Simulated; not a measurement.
## LuBi2O4Cl (P4/mmm): how G0W0 depends on its starting point

How much of the starting functional survives in the G0W0 gap of LuBi2O4Cl (P4/mmm)?

Main program and level: unnamed code; G0W0 on several functionals, plane waves, PAW.

In doubt: one-shot GW on d or f shells is unsure, so the values of those runs are not to be relied on.

### Step 1. The starting structure

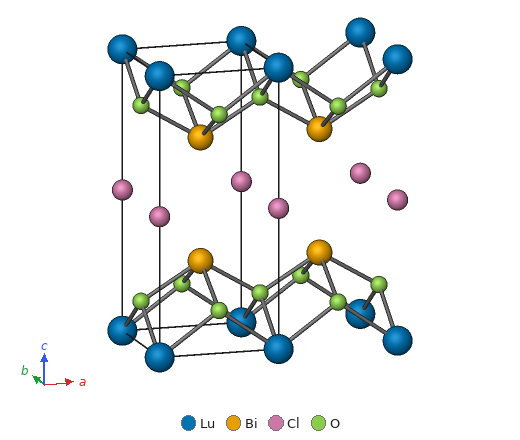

The starting structure, seen slightly off an axis (lutetium blue, bismuth orange, chlorine pink, oxygen green). 2×1×1 cells are drawn. Some periodic images of atoms are drawn too.

The cell and positions come from the Crystallography Open Database and are kept as given unless a step says otherwise. Spin-orbit coupling is left out unless a step names it.

### Step 2. G0W0 on r2SCAN

G0W0 replaces the xc potential by the self-energy, built once from these orbitals. Only a window of levels is corrected, while the sums run over the empty bands that the input names. This step takes hard PAW files.

This step: G0W0 on r2SCAN, plane waves, PAW.

input.yaml reads:

```yaml
crystal:
  lattice:
    - [3.8232, 0.0, 0.0]
    - [0.0, 3.8232, 0.0]
    - [0.0, 0.0, 8.856]
  atoms:
    - { symbol: Lu, position: [0.0, 0.0, 0.0] }
    - { symbol: Bi, position: [0.5, 0.5, 0.7193] }
    - { symbol: Bi, position: [0.5, 0.5, 0.2807] }
    - { symbol: Cl, position: [0.0, 0.0, 0.5] }
    - { symbol: O, position: [0.5, 0.0, 0.848] }
    - { symbol: O, position: [0.0, 0.5, 0.848] }
    - { symbol: O, position: [0.5, 0.0, 0.152] }
    - { symbol: O, position: [0.0, 0.5, 0.152] }
kpoints:
  mp_grid: { grid: [6, 6, 2] }
hamiltonian:
  xc: r2scan
  pseudopotentials: { kind: paw, source: dft }
scf:
  occupations: { method: fixed }
gw:
  n_empty_bands: 769
  ecut_chi: 190.0
  qp_bands: [v2, c2]
  qp_kpoints: band_edges
  screening: { model: contour_deformation }
```

Started as:

```console
dft run input.yaml --threads 4 --pin off --max-ram 138240MiB --backend cuda --events-out ev --progress --plain --runs-dir out --devices 1 --max-vram 26GiB
```

Numbers of over 12 decimals in the logs are rounded to 6 here.

The log of the run:

```text
GPUs: using 1 of 1 available (devices: 1).
Engine: dft, x86_64-unknown-linux-gnu
Pseudopotentials: kind: paw
Pseudopotential: Lu, paw, valence charge 25, recommended cutoff 680 eV (normal), Lu.paw
Pseudopotential: Bi, paw, valence charge 23, recommended cutoff 500 eV (normal), Bi.paw
Pseudopotential: Cl, paw, valence charge 7, recommended cutoff 660 eV (normal), Cl.paw
Pseudopotential: O, paw, valence charge 6, recommended cutoff 1050 eV (meta_gga), O.paw
Functional definition: r2SCAN
  parameter k0 = 0.174
  parameter k1 = 0.065
  parameter a1 = 4.9479
  exchange = r2scan_x(k0 = k0, k1 = k1, a1 = a1)
  correlation = r2scan_c
device memory: the entry about to start is reckoned to put 6.3 GiB on a device that reports 55.8 GiB free (of which the cap on the GPU budget leaves the run 26.0 GiB)
GPU FFT provider: cuFFT
GPU libraries: cuBLAS 13.8.2, cuFFT 12.4.0, cuSOLVER 12.3.4
Crystal: 8 atoms, lattice volume = 129.447 Å³
Basis set: ecut = 1050 eV, 10035 PW (Γ), exchange–correlation on 192×192×432 points (64 copies of the dense FFT grid, shifted against one another)
Bands: 62, of which v1, the nominal top of the filled ones, is band 51 counted from 1 (50 counted from 0)
Symmetry: 16 space group operations
Space group: P4/mmm (ITA 123), of the structure as read, at distance tolerance 5.1e-5 Å
k-points: 20 of 72
Non-local potential: Lu, projectors of the file, l = 0: 3, l = 1: 3, l = 2: 2, l = 3: 3
Non-local potential: Bi, projectors of the file, l = 0: 3, l = 1: 3, l = 2: 3, l = 3: 2
Non-local potential: Cl, projectors of the file, l = 0: 2, l = 1: 2, l = 2: 2, l = 3: 1
Non-local potential: O, projectors of the file, l = 0: 2, l = 1: 2, l = 2: 1
PAW form: soft (Blöchl's): semilocal exchange-correlation on the pseudo side does not see the compensation charge
PAW frozen core: Lu, regenerated for the run's functional (the file was generated under x = pbe(κ = 0.804, μ = 0.219515), c = pbe(β = 0.066725))
PAW frozen core: Bi, regenerated for the run's functional (the file was generated under x = pbe(κ = 0.804, μ = 0.219515), c = pbe(β = 0.066725))
PAW frozen core: Cl, regenerated for the run's functional (the file was generated under x = pbe(κ = 0.804, μ = 0.219515), c = pbe(β = 0.066725))
PAW frozen core: O, regenerated for the run's functional (the file was generated under x = pbe(κ = 0.804, μ = 0.219515), c = pbe(β = 0.066725))
PAW one-centre angular grid: Lu, 974 points (default); XC on 224 Gauss nodes
PAW one-centre angular grid: Bi, 590 points (default); XC on 241 of its mesh's 495 points in the sphere
PAW one-centre angular grid: Cl, 302 points (default); XC on 160 Gauss nodes
PAW one-centre angular grid: O, 302 points (default); XC on 160 Gauss nodes
Initial density: superposition of atomic densities (chi_scale 0.1, normalization cell, long waves kept (reshape's long-wave potential 0.16 eV rms))
Initial wavefunctions: pseudopotential atomic-orbital guess
GPU buffer pool allocated for 248832 grid points (all kernels)
GPU transforms: local potential and band sums: pruned to the plane-wave sphere, on 45×45×96
Functional: x = r2scan, c = r2scan; τ floored in thin density (d = 2e-4 eV/Å³)
SCF iter   1: F=—  HF=-50298.898560 eV  |F-HF|=—  |Δ(HF+E_count)|=         —  Δρ=8.47e-2  dr2=1.97e1  dr2_τ=1.20e0  ethr=3.10e-3  ⟨swp⟩=5.0  Hψ=4478  notcnv=0  defer=161
preconditioner: auto → Resta (q_TF=auto, 2.622 Å⁻¹)  ε∞=3.8  [insulator: Δε(μ)=1.306 eV  Ē_g=17.144 eV  n_scr=38 (ndim 8)  ℏωp=28.8 eV  f_vac=0.000  ε∞_Penn≈3.8]
SCF iter   2: F=—  HF=-50294.640325 eV  |F-HF|=—  |Δ(HF+E_count)|=    4.26e0  Δρ=3.86e-2  dr2=2.26e0  dr2_τ=2.94e-1  ethr=3.10e-3  ⟨swp⟩=5.0  Hψ=2704  notcnv=0  defer=143
SCF iter   3: F=—  HF=-50294.159784 eV  |F-HF|=—  |Δ(HF+E_count)|=   4.81e-1  Δρ=2.23e-2  dr2=6.49e-1  dr2_τ=9.37e-2  ethr=2.22e-3  ⟨swp⟩=3.6  Hψ=2090  notcnv=0  defer=156
SCF iter   4: F=—  HF=-50294.042744 eV  |F-HF|=—  |Δ(HF+E_count)|=   1.17e-1  Δρ=8.18e-3  dr2=7.15e-2  dr2_τ=1.36e-2  ethr=6.36e-4  ⟨swp⟩=2.9  Hψ=2601  notcnv=0  defer=137
SCF iter   5: F=—  HF=-50294.040190 eV  |F-HF|=—  |Δ(HF+E_count)|=   2.55e-3  Δρ=2.64e-3  dr2=1.05e-2  dr2_τ=2.91e-3  ethr=7.01e-5  ⟨swp⟩=4.0  Hψ=2105  notcnv=0  defer=175
SCF iter   6: F=—  HF=-50294.040619 eV  |F-HF|=—  |Δ(HF+E_count)|=   4.29e-4  Δρ=9.13e-4  dr2=9.70e-4  dr2_τ=4.96e-4  ethr=1.02e-5  ⟨swp⟩=3.7  Hψ=1728  notcnv=0  defer=179
SCF iter   7: F=—  HF=-50294.040655 eV  |F-HF|=—  |Δ(HF+E_count)|=   3.55e-5  Δρ=4.21e-4  dr2=1.86e-4  dr2_τ=9.76e-5  ethr=9.51e-7  ⟨swp⟩=2.4  Hψ=1856  notcnv=0  defer=177
SCF iter   8: F=—  HF=-50294.040662 eV  |F-HF|=—  |Δ(HF+E_count)|=   6.85e-6  Δρ=8.46e-5  dr2=9.19e-6  dr2_τ=6.67e-7  ethr=1.83e-7  ⟨swp⟩=2.8  Hψ=1817  notcnv=0  defer=101
SCF iter   9: F=—  HF=-50294.040664 eV  |F-HF|=—  |Δ(HF+E_count)|=   2.06e-6  Δρ=1.87e-5  dr2=5.47e-7  dr2_τ=8.19e-8  ethr=9.01e-9  ⟨swp⟩=2.0  Hψ=1782  notcnv=0  defer=87
SCF iter  10: F=-50294.040664 eV  HF=-50294.040664 eV  |F-HF|=8.01e-9  |Δ(HF+E_count)|=   7.64e-8  Δρ=4.32e-6  dr2=2.86e-8  dr2_τ=8.99e-9  ethr=9.80e-11  ⟨swp⟩=17.0  Hψ=6870  notcnv=0
SCF 1 converged in 10 iterations: F = -50294.040664 eV  dr2 = 2.86e-8
  greatest PAW one-centre occupation: 1.000 electrons in one spin orbital (limit 2), on the Bi atom at site 2 (counted from 0), in its partial waves of l = 0
device memory: the entry about to start is reckoned to put 5.5 GiB (of the 6.3 GiB reckoned in all, the device holds 0.8 GiB already) on a device that reports 54.9 GiB free (of which the cap on the GPU budget leaves the run 25.2 GiB)
NSCF: frozen V_eff on 20 k-points, pencils in batches of 32, up to order 248
the band table was solved once the SCF had ended and its energy, with any forces and stress, was formed, with the checks that follow a solve (5430 applications of the Hamiltonian). They found nothing against the state; the energy, forces and stress were not computed again (output.eigenvalues in the input reference)
device memory: the entry about to start is reckoned to put 11.0 GiB on a device that reports 55.7 GiB free (of which the cap on the GPU budget leaves the run 26.0 GiB)
NSCF: frozen V_eff on 20 k-points
G₀W₀ screening: q 1/20
[... further progress lines ...]
SCF converged after 10 iterations
Free energy (F): -50294.040664 eV
Harris-Foulkes:  -50294.040664 eV  (|F-HF|=8.01e-9)
Internal energy: -50294.040664 eV  (E = F + TS)
E sigma→0 (E₀):  -50294.040664 eV
Fermi energy:    10.555948 eV
--- Per-component energies (eV) ---
  E_band       = -1695.013991
  E_kinetic    = 2864.405674
  E_local      = -23815.343175  (includes V_loc(G=0)·N_el)
  E_nonlocal   = 5378.778991
  E_hartree    = 8591.331733
  E_xc         = -2153.480925
  E_vxc        = -1544.491288  (∫ρ·V_xc dr)
  E_paw        = -29427.127595  (= ΣΔE_a)
  E_vpaw       = -1859.099900  (= ΣTr[D̂ρ^β])
  E_aug_tail   = -0.000022  (compensation charges beyond the density's cutoff)
  E_vtau       = 98.061867  (kinetic-family band-sum trace: ∫τ·v_τ [+ j·A + Jᵃ·Aᵃ] dr)
  E_ewald      = -11732.842606
  E_core_change = 0.237262  (= ΣΔE_core)
  E_smearing   = -0.000000  (= −TS)
  E_closure    = 0.000000  (closes the sum)
  Σ components = -50294.040664   (vs F -50294.040664, Δ=0.00e0)
--- Band table (eV; the first three rows and the last of 20) ---
  k-point 0: bands = [... 47 lower, 9.7663, 9.7663, 9.7776, 10.2536, 12.2803, 14.9998, 16.4985, 16.4985, ... 7 higher]
  k-point 1: bands = [... 47 lower, 9.7673, 9.7673, 9.7708, 9.8457, 12.8582, 14.3162, 16.5392, 16.5392, ... 7 higher]
  k-point 2: bands = [... 47 lower, 9.4847, 9.5847, 9.6482, 10.2971, 13.2436, 15.1033, 15.8505, 16.7125, ... 7 higher]
  k-point 19: bands = [... 47 lower, 9.5152, 9.6092, 9.7654, 10.5559, 14.5734, 14.5734, 16.1209, 16.1209, ... 7 higher]
--- G₀W₀: contour deformation, 7 samples at zero and on the imaginary axis and 2 off it, 72 q-points, 769 empty bands' worth ---
  eigenvalues of the whole cell's RPA ε∞ on this k-mesh (on a slab, of 1 + 4πα/V) = 4.5528, 4.9219, 4.9219; static W/v taken at q = 0 is 0.209887
  gw.qp_kpoints: band_edges: 18 of 20 stored k-points solved, in 2 passes; an edge of the gap read off the rows below is read off those points alone
    valence top: of the k-points left out ik 13 came nearest to being solved in a further pass, in band 51 (counted from 1, as in the quasiparticle table): it holds the edge there only if its correction is more favourable than any solved in that band by at least 0.498 eV; those differ by 0.385 eV
    conduction bottom: of the k-points left out ik 12 came nearest to being solved in a further pass, in band 52 (counted from 1, as in the quasiparticle table): it holds the edge there only if its correction is more favourable than any solved in that band by at least 2.204 eV; those differ by 0.298 eV
    ik  band        ε_KS         Σx   Σc(E_QP)       V_xc       Z   E_QP_lin       E_QP  E_QP is
     0    50      9.7776   -35.2817     5.3837   -29.1083  0.7511     8.9786     8.9879  root
     0    51     10.2536   -27.7481     3.5983   -23.5788  0.7656     9.6785     9.6827  root
     0    52     12.2803    -9.6424    -3.4325   -13.2416  0.8330    12.4473    12.4470  root
     0    53     14.9998   -10.6341    -3.9858   -14.9510  0.8176    15.3322    15.3310  root
     1    50      9.7708   -35.2976     5.3866   -29.1169  0.7512     8.9674     8.9768  root
     1    51      9.8457   -28.8815     4.1256   -24.0420  0.7620     9.1245     9.1316  root
     1    52     12.8582   -10.7038    -3.5037   -14.4574  0.8270    13.1085    13.1080  root
     1    53     14.3162   -10.3986    -3.6752   -14.3437  0.8216    14.5868    14.5861  root
     2    50      9.6482   -35.8815     5.4792   -29.5549  0.7518     8.7900     8.8009  root
     2    51     10.2971   -26.5157     3.3412   -22.6381  0.7679     9.7572     9.7607  root
     2    52     13.2436   -10.8640    -3.4051   -14.5438  0.8211    13.5190    13.5184  root
     2    53     15.1033   -10.4745    -3.9934   -14.8502  0.8175    15.4873    15.4856  root
     3    50      9.7014   -35.3375     5.4118   -29.1058  0.7513     8.8713     8.8815  root
     3    51     10.0184   -26.8349     3.6194   -22.5619  0.7656     9.3592     9.3649  root
     3    52     13.7579   -11.5906    -3.5313   -15.4684  0.8159    14.1054    14.1044  root
     3    53     14.3410    -9.8679    -3.7567   -13.9286  0.8242    14.6459    14.6450  root
     4    50      9.7251   -25.3036     3.0560   -21.5168  0.7735     8.9873     8.9944  root
     4    51     10.1684   -25.3410     3.2553   -21.5774  0.7674     9.6569     9.6601  root
     4    52     14.4551    -9.9115    -3.6933   -13.9156  0.8203    14.7668    14.7660  root
     4    53     14.9607   -11.6672    -3.7978   -15.9171  0.8031    15.4151    15.4127  root
     5    50      9.5093   -29.0527     3.7896   -24.4831  0.7688     8.7209     8.7293  root
     5    51     10.2434   -24.0705     2.8630   -20.6278  0.7729     9.6596     9.6637  root
     5    52     14.9723   -10.3198    -3.9134   -14.6398  0.8167    15.3807    15.3790  root
     5    53     15.0543   -11.2589    -3.6092   -15.2668  0.8071    15.4546    15.4530  root
[...]
18    50      9.7655   -26.0475     3.7728   -21.9628  0.7513     9.4522     9.4535  root
    18    51     10.5559   -34.6412     5.4491   -28.4458  0.7554     9.8019     9.8096  root
    18    52     14.8133   -10.8128    -3.5803   -14.8580  0.8114    15.2802    15.2781  root
    18    53     14.8133   -10.8128    -3.5803   -14.8580  0.8114    15.2802    15.2781  root
    19    50      9.7654   -26.0475     3.7732   -21.9624  0.7513     9.4522     9.4535  root
    19    51     10.5559   -34.6422     5.4501   -28.4457  0.7554     9.8016     9.8093  root
    19    52     14.5734   -10.2743    -3.5703   -14.2450  0.8159    14.9752    14.9738  root
    19    53     14.5734   -10.2743    -3.5703   -14.2450  0.8159    14.9752    14.9738  root
```

Wall time 3.4 min (1 × NVIDIA H100 80GB HBM3 (shared by 3 runs) with 4 threads of AMD EPYC 7R13 (Zen 3), shared host); peak memory 7.1 GiB; 6.5 min of CPU time.

This step gave:

| Property | Result |
| --- | --- |
| bands summed | 820 |
| RPA ε∞ on this mesh (eigenvalues) | 4.553, 4.922, 4.922 |
| plane waves in the screening matrix | 767 |
| q-points in the mesh | 72 |
| G0W0 gap on the mesh | 2.637 eV |
| k of the valence top | -0.5, -0.5, 0 |
| k of the conduction bottom | 0, 0, 0 |
| starting gap on the mesh | 1.724 eV |
| Z at the valence top | 0.7554 |
| Z at the conduction bottom | 0.8330 |
| least direct G0W0 gap on the computed points | 2.764 eV |

The gap on the mesh goes from 1.72 eV to 2.64 eV, a correction of +0.91 eV. Between the two edge states, bare exchange in place of the xc potential would open the gap by 9.79 eV, and correlation takes back 8.88 eV.

[end of part 1 of 2]

[Paths, hosts, dates, memory and timing lines, banners, echoed tables and standing remarks are left out of the program output.]

[Logs are printed without paths, hosts, clocks, repeated set-up lines and the standing remarks that a program may print on its own settings, such as how far it seeks lower states.]

[Runs of the session that timed out or met a known fault of the program may be left out.]

[Cells called generated may have been cut or substituted from an entry of the Crystallography Open Database or the Materials Project.]

[Hosts, paths, dates, database ids (printed as entryN), source tags and the programs' standing remarks are cut or masked in the printed files.]
